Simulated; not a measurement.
Input file:

```
crystal:
  periodic: [false, false, false]
  atoms:
    - {symbol: N, position_ang: [-1.114882, 0.119048, 0.707599]}
    - {symbol: C, position_ang: [-0.209310, -0.748742, 0.038883]}
    - {symbol: O, position_ang: [0.961129, -0.872625, 0.785024]}
    - {symbol: S, position_ang: [0.287977, -0.269927, -1.678877]}
    - {symbol: S, position_ang: [0.863136, 1.660947, -1.406658]}
    - {symbol: H, position_ang: [-0.777443, 1.076853, 0.650891]}
    - {symbol: H, position_ang: [-2.038565, 0.077473, 0.297224]}
    - {symbol: H, position_ang: [-0.697278, -1.719237, -0.131084]}
    - {symbol: H, position_ang: [0.689434, -0.818796, 1.708724]}
    - {symbol: H, position_ang: [2.119101, 1.443907, -0.968826]}
basis:
  gaussian: {orbitals: def2-TZVPP}
hamiltonian: {xc: pbe0, dispersion: d4}
output: {orbitals: {seedname: orbitals}}
```

Run with:

```sh
dft run in.yaml --threads 4 --pin off --events-out ev --progress --plain --max-ram 10444MiB
```

Geometry: PBE0-D4/def2-TZVP.

Method: RKS PBE0-D4/def2-TZVPP.

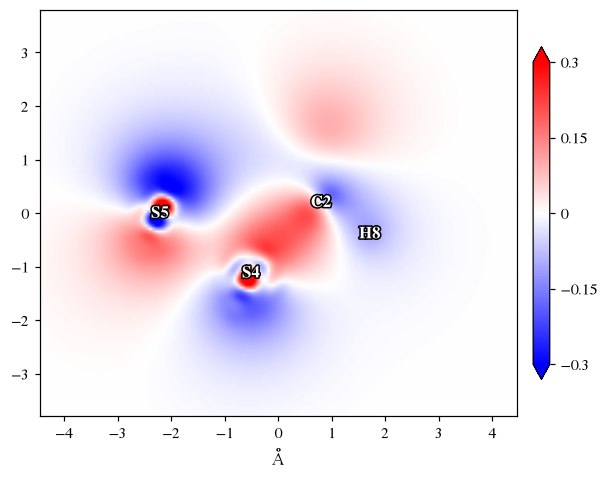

CH₅NOS₂ (SMILES NC(O)SS). The HOMO on the plane of atoms C2, S4 and S5 (values in Å⁻³ᐟ²; the overall sign is arbitrary).

Question: Describe this orbital and give its energy.

Answer: By Hirshfeld shares it lies mainly on S4 (about 55 %), S5 (about 20 %) and N1 (about 15 %). Its energy is −6.87 eV.

Timing: the PBE0-D4/def2-TZVPP single point behind this (10 atoms in its input) took 14 s of wall time on 4 threads (processor not recorded). The program was a development build.
